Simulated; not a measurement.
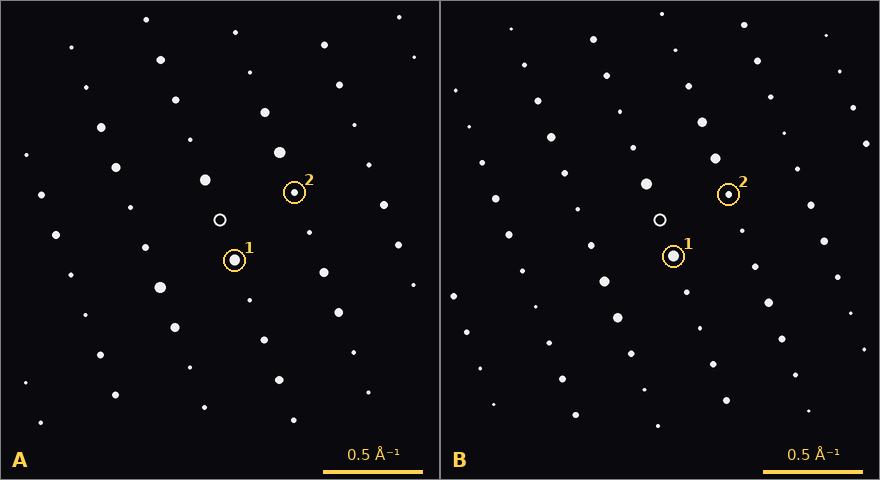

Kinematic electron diffraction patterns (300 kV, B = 0.5 Å², same scale) along [010] of the run's own cell, for the start and the end of one relaxation of NiF2 with DFT PBE, scalar-relativistic, plane waves, PAW. k mesh 14×14×8. The start is a generated model structure, and the relaxation ends in the nearest stationary point of its symmetry, not necessarily the ground state. Spot 1 is 0 0 -1 and spot 2 is -1 0 0 in both.

Start structure:

```
Ni F
1.0
     2.86072    0.00000    0.00000
    -1.43036    2.47746    0.00000
     0.00000    0.00000    4.61494
Ni F
1 2
Direct
  0.00000 0.00000 0.00000
  0.33333 0.66667 0.25200
  0.66667 0.33333 0.74800
```

Which pattern belongs to the start structure, and which to the relaxed one?

A is the start: its cell gives d(1) = 4.615 Å, d(2) = 2.477 Å and an angle of 90.0°. B is the relaxed structure, with d(1) = 5.120 Å (+10.9 %), d(2) = 2.685 Å (+8.4 %) and 90.0°.

Name reflections whose intensity changes strongly on relaxation.

0 0 3 goes from 18 to 0.82 % of the strongest spot; 1 0 -3 goes from 0.75 to 11 % of the strongest spot; 1 0 4 goes from 2.1 to 16 % of the strongest spot.

Summarise the relaxation behind the change.

The volume changed by +30.3 % to 14.21 Å³ an atom; with the mean shift removed, the atoms moved by up to 0.31 Å relative to the cell (F most); the space group stayed P-3m1 (No. 164); the free energy fell by 110 meV an atom. Relaxed cell: a = 3.100 Å, b = 3.100 Å, c = 5.120 Å, α = 90.00°, β = 90.00°, γ = 120.00°.

Timing: the PBE cell relaxation behind this (3 atoms in its input) needed 5.9 min on 2 threads of Arm Neoverse V1, with a peak memory of 0.59 GiB. Launch command: `dft run input.yaml --threads 2 --pin off --max-ram 2662MiB --backend cpu --events-out ev --progress --plain --runs-dir out`. The host was shared, and the program was a development build.
